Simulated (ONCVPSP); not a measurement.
# An ONCV potential for Cu, from input to tests

Do these settings give a usable potential? It is generated, then checked for transferability, scattering, ghosts and hardness.

Method: ONCVPSP 4.0.1.1 (patched build), PBE, scalar-relativistic.

15 further runs of the same task are left out: 5 that didn't finish, 10 set aside as unsound or not needed.

## (1) Starting point

The settings as typed:

```
element                 : copper (Cu, Z = 29)
type                    : optimised norm-conserving Vanderbilt (ONCV)
frozen core             : [Ne]
valence charge          : 19
reference configuration : 3s2 3p6 3d10 (charge +1)
partial waves           : 3s: rc 0.90 bohr, ncon 4, nbas 8, qcut 15.5 1/bohr, 2 projectors, debl 0.8 Ha; 3p: rc 1.00 bohr, ncon 5, nbas 9, qcut 17.1 1/bohr, 2 projectors, debl 1.1 Ha; 3d: rc 0.85 bohr, ncon 4, nbas 9, qcut 20.5 1/bohr, 1 projector
local potential         : polynomial inside 0.65 bohr (lpopt 4, dvloc0 0 Ha)
core correction         : Teter function fitted to the true core (icmod 2), fcfact 0.45
```

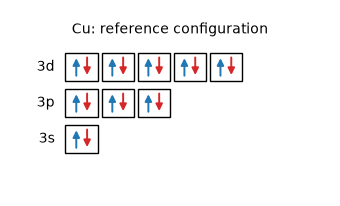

The outer shells as boxes. The arrows follow Hund's rule for the drawing; the calculation itself is spin-unpolarised.

An earlier all-electron run gives the scale for the radii.

All-electron outer shells of the reference configuration (PBE, scalar-relativistic, ld1.x):

| shell | level (eV) | outermost node (bohr) | outermost maximum (bohr) |
| --- | --- | --- | --- |
| 3s | -123.32 | 0.29 | 0.61 |
| 3p | -80.79 | 0.26 | 0.62 |
| 3d | -13.66 | – | 0.60 |
| 4s | -11.89 | 0.89 | 2.13 |
| 4p | -6.55 | 0.97 | 2.81 |

## (2) Generation

Input file Cu.dat:

```
# ATOM AND REFERENCE CONFIGURATION
# atsym  z   nc   nv     iexc    psfile
  Cu 29.00    3    3        4      upf
#
#   n    l    f
    1    0    2.00
    2    0    2.00
    2    1    6.00
    3    0    2.00
    3    1    6.00
    3    2   10.00
#
# PSEUDOPOTENTIAL AND OPTIMIZATION
# lmax
    2
#
#   l,   rc,      ep,       ncon, nbas, qcut
    0    0.90    0.00    4    8   15.50
    1    1.00    0.00    5    9   17.10
    2    0.85    0.00    4    9   20.50
#
# LOCAL POTENTIAL
# lloc, lpopt,  rc(5),   dvloc0
    4    4    0.65    0.00
#
# VANDERBILT-KLEINMAN-BYLANDER PROJECTORs
# l, nproj, debl
    0    2    0.80
    1    2    1.10
    2    1    1.40
#
# MODEL CORE CHARGE
# icmod, fcfact, rcfact
    2    0.45    0.80
#
# LOG DERIVATIVE ANALYSIS
# epsh1, epsh2, depsh
   -6.00    5.00    0.04
#
# OUTPUT GRID
# rlmax, drl
    6.00    0.01
#
# TEST CONFIGURATIONS
# ncnf
    4
# nvcnf
#   n    l    f
    4
    3    0    2.00
    3    1    6.00
    3    2   10.00
    4    0    1.00
#
    3
    3    0    2.00
    3    1    6.00
    3    2    9.00
#
    3
    3    0    2.00
    3    1    6.00
    3    2    8.00
#
    4
    3    0    2.00
    3    1    6.00
    3    2    9.00
    4    0    2.00
#
```

Run with:

```sh
$ oncvpsp.x < Cu.dat > Cu.out
```

What the program wrote to Cu.out (without the consistency checks and plot data):

```text
ONCVPSP  (Optimized Norm-Conservinng Vanderbilt PSeudopotential)
scalar-relativistic version 4.0.1.1, modified

#   n    l    f        energy (Ha)
    1    0    2.00    -3.2559187E+02
    2    0    2.00    -3.9352904E+01
    2    1    6.00    -3.4006787E+01
    3    0    2.00    -4.5320059E+00
    3    1    6.00    -2.9691310E+00
    3    2   10.00    -5.0194273E-01

Reference configufation results
  iterations    33
  all-electron total energy (Ha)   -1.65454971D+03

Begin loop to  construct optimized pseudo wave functions
and semi-local pseudopoentials for all angular momenta

WARNING wellstate: negative energy specified for n= 4 l=  0
WARNING scattering state with energy  0.25000000
WARNING will be used for the first projector

   Wellstate for l =  0  n =  5
     eigenvalue =   0.2500
     asymptotic potential =   0.7500
     half-point radius =  5.0058

Calculating optimized projector #   1

 for l=   0

    Fraction of norm inside rc  0.783606
    Optimizing pswf for qcut=  15.49 a_B^-1,  ecut= 119.96 Ha
    Residual kinetic energy error=  1.39D-07 Ha

    Energy error per electron        Cutoff
         Ha          eV             Ha
         0.01000     0.27211       62.53
         0.00100     0.02721       78.45
         0.00010     0.00272       92.38
         0.00001     0.00027      103.08

Calculating optimized projector #   2

 for l=   0

    Fraction of norm inside rc  0.016971
    Optimizing pswf for qcut=  15.49 a_B^-1,  ecut= 119.96 Ha
    Residual kinetic energy error=  1.76D-08 Ha

    Energy error per electron        Cutoff
         Ha          eV             Ha
         0.01000     0.27211       38.77
         0.00100     0.02721       60.94
         0.00010     0.00272       78.04
         0.00001     0.00027       92.93

WARNING wellstate: negative energy specified for n= 4 l=  1
WARNING scattering state with energy  0.25000000
WARNING will be used for the first projector

   Wellstate for l =  1  n =  4
     eigenvalue =   0.2500
     asymptotic potential =   0.7500
     half-point radius =  2.1074

Calculating optimized projector #   1

 for l=   1

    Fraction of norm inside rc  0.814585
    Optimizing pswf for qcut=  17.08 a_B^-1,  ecut= 145.90 Ha
    Residual kinetic energy error=  8.70D-08 Ha

    Energy error per electron        Cutoff
         Ha          eV             Ha
         0.01000     0.27211       35.53
         0.00100     0.02721       83.66
         0.00010     0.00272      105.13
         0.00001     0.00027      120.86

Calculating optimized projector #   2

 for l=   1

    Fraction of norm inside rc  0.047792
    Optimizing pswf for qcut=  17.08 a_B^-1,  ecut= 145.90 Ha
    Residual kinetic energy error=  1.33D-08 Ha

    Energy error per electron        Cutoff
         Ha          eV             Ha
         0.01000     0.27211       26.71
         0.00100     0.02721       40.25
         0.00010     0.00272       88.90
         0.00001     0.00027      109.61

Calculating optimized projector #   1

 for l=   2

    Fraction of norm inside rc  0.497936
    Optimizing pswf for qcut=  20.52 a_B^-1,  ecut= 210.50 Ha
    Residual kinetic energy error=  6.66D-07 Ha

    Energy error per electron        Cutoff
         Ha          eV             Ha
         0.01000     0.27211      116.05
         0.00100     0.02721      142.42
         0.00010     0.00272      163.80
         0.00001     0.00027      181.33

Construct Vanderbilt / Kleinmman-Bylander projectors

B matrix Hermiticity error, ll=   0
   1   2   -4.8833E-04

  Orthonormal projector coefficients  2.9800E+01  2.9058E+00

B matrix Hermiticity error, ll=   1
   1   2    4.5741E-04

  Orthonormal projector coefficients  9.6391E+00  1.5963E+00

Model core correction analysis
  based on d2Exc/dn_idn_j

d2excae - all-electron derivatives

   -4.319941D-02   -3.995528D-02   -2.791623D-02
   -3.995546D-02   -3.829371D-02   -2.760790D-02
   -2.791658D-02   -2.760810D-02   -2.543605D-02

d2excps - pseudofunction derivatives with no core correction

   -4.326826D-02   -4.081197D-02   -3.089431D-02
   -4.081210D-02   -3.891406D-02   -3.032682D-02
   -3.089457D-02   -3.032697D-02   -2.717609D-02

rms 2nd derivative error    2.038713E-03

amplitude prefactor, scale prefactor
    9.9268    1.2072

d2excps - pseudofunction derivatives with core correction

   -4.314917D-02   -4.042839D-02   -3.020484D-02
   -4.042855D-02   -3.825760D-02   -2.944156D-02
   -3.020515D-02   -2.944174D-02   -2.619952D-02

rms 2nd derivative error    1.423382E-03

Pseudoatom total energy -196.468893

Diagnostic tests using Vanderbilt-Kleinman-Bylander pseudopotentials
  1 or more projectors used as specified by nproj input data

   l    rcore       rmatch      e in        delta e   norm test  slope test

   0   0.9005441   0.9278866  -4.5320059  -0.0000295   1.0002352   1.0002655
   0   0.9005441   0.9278866   0.2500000   0.0000760   1.0005929   1.0005929

   1   1.0029254   1.0333764  -2.9691310  -0.0000032   1.0002013   1.0002377
   1   1.0029254   1.0333764   0.2500000   0.0000789   1.0004633   1.0004633

   2   0.8533421   0.8792514  -0.5019427   0.0000180   1.0000095   1.0000071

 Testing for bound ghosts
   n   l    E NL Schr. Eq   E Basis Diag.   E Cutoff

   1   0       -4.532035       -4.531785    323.83

   2   1       -2.969134       -2.968814    393.28

   3   2       -0.501925       -0.451756    472.24

 Testing for highly-localized positive-energy ghosts
       l    <radius>/rc     E Basis Diag.   E Cutoff

Test configuration 0

   n   l     f        eae           eps        diff
   1   0  2.0000 -325.59186900
   2   0  2.0000  -39.35290449
   2   1  6.0000  -34.00678728
   3   0  2.0000   -4.53200588   -4.53203540   -2.95D-05
   3   1  6.0000   -2.96913099   -2.96913416   -3.17D-06
   3   2 10.0000   -0.50194273   -0.50192471    1.80D-05

    Total energies and differences
      AE_ref= -1.65454971D+03  AE_tst= -1.65454971D+03  dif=  0.00D+00
      PS_ref= -1.96468893D+02  PS_tst= -1.96468893D+02  dif= -1.51D-12
      PSP excitation error=  1.51D-12

Test configuration 1

   n   l     f        eae           eps        diff
   1   0  2.0000 -325.27451999
   2   0  2.0000  -39.04522397
   2   1  6.0000  -33.69828223
   3   0  2.0000   -4.21529237   -4.21552393   -2.32D-04
   3   1  6.0000   -2.65123870   -2.65150053   -2.62D-04
   3   2 10.0000   -0.18516466   -0.18514412    2.05D-05
   4   0  1.0000   -0.16941097   -0.16941958   -8.61D-06

    Total energies and differences
      AE_ref= -1.65454971D+03  AE_tst= -1.65484922D+03  dif= -3.00D-01
      PS_ref= -1.96468893D+02  PS_tst= -1.96768383D+02  dif= -2.99D-01
      PSP excitation error= -2.28D-05

Test configuration 2

   n   l     f        eae           eps        diff
   1   0  2.0000 -326.21755518
   2   0  2.0000  -39.99094519
   2   1  6.0000  -34.64342349
   3   0  2.0000   -5.15541721   -5.15583592   -4.19D-04
   3   1  6.0000   -3.58743895   -3.58787744   -4.38D-04
   3   2  9.0000   -1.08881248   -1.08883080   -1.83D-05

    Total energies and differences
      AE_ref= -1.65454971D+03  AE_tst= -1.65376575D+03  dif=  7.84D-01
      PS_ref= -1.96468893D+02  PS_tst= -1.95684892D+02  dif=  7.84D-01
      PSP excitation error= -4.49D-05

Test configuration 3

   n   l     f        eae           eps        diff
   1   0  2.0000 -326.98917842
   2   0  2.0000  -40.78273461
   2   1  6.0000  -35.43330306
   3   0  2.0000   -5.90521701   -5.90629704   -1.08D-03
   3   1  6.0000   -4.32924979   -4.33046314   -1.21D-03
   3   2  8.0000   -1.79749025   -1.79750072   -1.05D-05

    Total energies and differences
      AE_ref= -1.65454971D+03  AE_tst= -1.65233181D+03  dif=  2.22D+00
      PS_ref= -1.96468893D+02  PS_tst= -1.94250819D+02  dif=  2.22D+00
      PSP excitation error= -1.70D-04

Test configuration 4

   n   l     f        eae           eps        diff
   1   0  2.0000 -325.46576020
   2   0  2.0000  -39.25781283
   2   1  6.0000  -33.90875409
   3   0  2.0000   -4.40982368   -4.41050655   -6.83D-04
   3   1  6.0000   -2.84098750   -2.84180590   -8.18D-04
   3   2  9.0000   -0.34980146   -0.34972785    7.36D-05
   4   0  2.0000   -0.21359831   -0.21361940   -2.11D-05

    Total energies and differences
      AE_ref= -1.65454971D+03  AE_tst= -1.65477676D+03  dif= -2.27D-01
      PS_ref= -1.96468893D+02  PS_tst= -1.96696041D+02  dif= -2.27D-01
      PSP excitation error=  1.02D-04
```

Run time: 3 s. Hardware: 1 thread of Intel Xeon 6975P-C, shared host.

The projector energies used in the s channel were -4.532, 0.250 Ha; the program set a typed value aside. The projector energies used in the p channel were -2.969, 0.250 Ha; the program set a typed value aside.

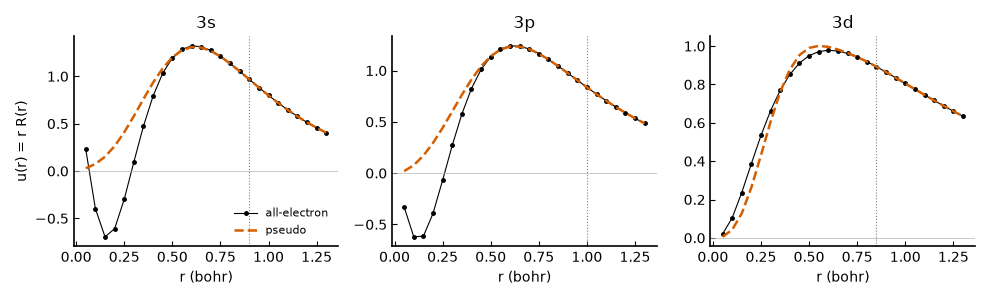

All-electron and pseudo partial waves (3s, 3p, 3d), with the matching radii dotted. The curves join 26 sampled radii, too few to resolve the innermost nodes.

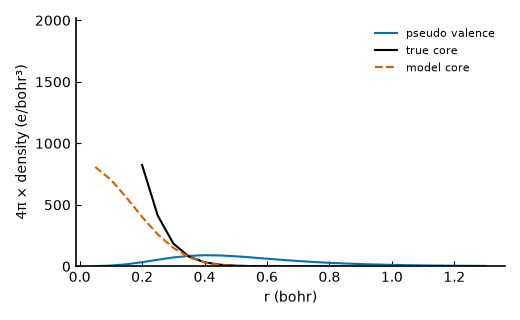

Valence density, true core and model core. The true core is left out near the nucleus, where the program caps it.

## (3) Transferability, from the output's test configurations

Excitation and ionisation energies from 3s2 3p6 3d10, with the error of the potential.

```csv
valence configuration,charge,ΔE all-electron (eV),error AE − PS (meV)
3s2 3p6 3d10 4s1,0,-8.150,-0.6
3s2 3p6 3d9,+2,21.333,-1.2
3s2 3p6 3d8,+3,60.352,-4.6
3s2 3p6 3d9 4s2,0,-6.178,+2.8
```

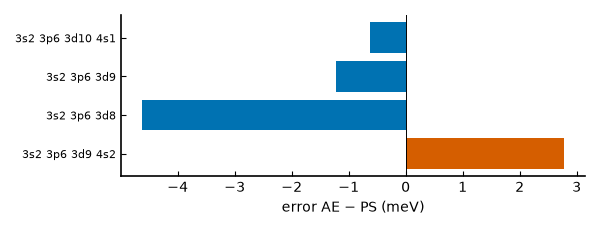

Error of the potential in each test configuration.

## (4) Does it scatter like the atom?

Taken from the files of the generation run. The phase is arctan(r·R′/R) of the radial function R, unwrapped, with energies in Ha. A pole is an energy at which the radial function vanishes at the test radius. The pseudo phase is shifted by a multiple of π to meet the all-electron one at the reference energy. Levels narrower than the energy grid can be missing from the poles. The last column is the largest difference on the grid between −0.5 and +0.5 Ha.

```tsv
channel	radius (bohr)	reference (Ha)	poles AE	poles PS	window around the reference with phases within 0.05 rad (Ha)	largest difference near zero (rad)
s	0.91	-4.53	-0.98	-0.98	the whole range	0.000
p	1.01	-2.97	-0.80	-0.80	the whole range	0.000
d	0.86	-0.50	3.24	3.32	the whole range	0.001
```

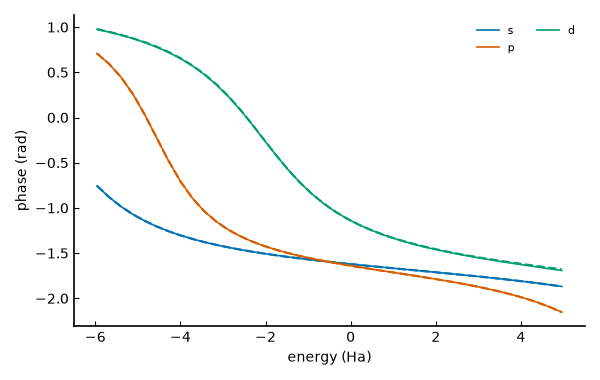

All-electron (solid) and pseudo (dashed) phases against energy.

## (5) Plane-wave cutoff and ghosts

From the same output: the cutoffs (Ha) at which the residual kinetic energy of the hardest occupied pseudo-wave falls to 1 and 0.1 mHa per electron are 142 Ha and 164 Ha.

The program's own ghost test: no bound ghost flagged; no localised positive-energy state flagged.

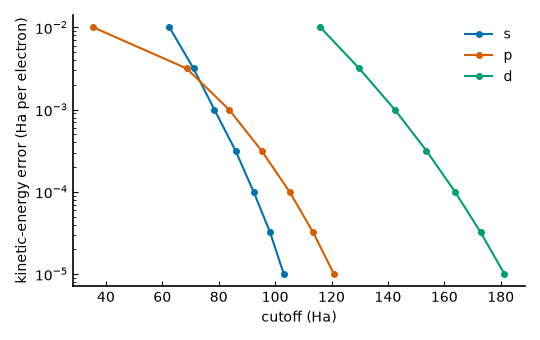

Convergence profile of the first projector's wave in each channel.

## (6) Summary of results

```
                                                quantity                                     value
  cutoffs for 1 and 0.1 mHa per electron, occupied waves                         142 Ha and 164 Ha
                                            bound ghosts                                none found
                                          GHOST(+) flags                        none at low energy
                            largest test error (AE − PS)                 -4.6 meV, for 3s2 3p6 3d8
largest phase difference near zero energy, channels read                                 0.001 rad
 rms error of d²Exc/dn², without and with the model core                         2.04 and 1.42 mHa
                 projector energies reset by the program  s: -4.532, 0.250 Ha; p: -2.969, 0.250 Ha
```

The worst unpolarised test, 3s2 3p6 3d8, is off by 4.6 meV on 60.4 eV; by total energies transferability rates as very good. The potential is very hard: the looser tolerance needs 142 Ha. At the looser tolerance the 3d wave is the slowest; 3p needs 84 Ha. The program's ghost test flags no bound state. Near zero energy the phases of the channels with partial waves agree within 0.001 rad. These are tests on the free atom; a crystal test is still owed.
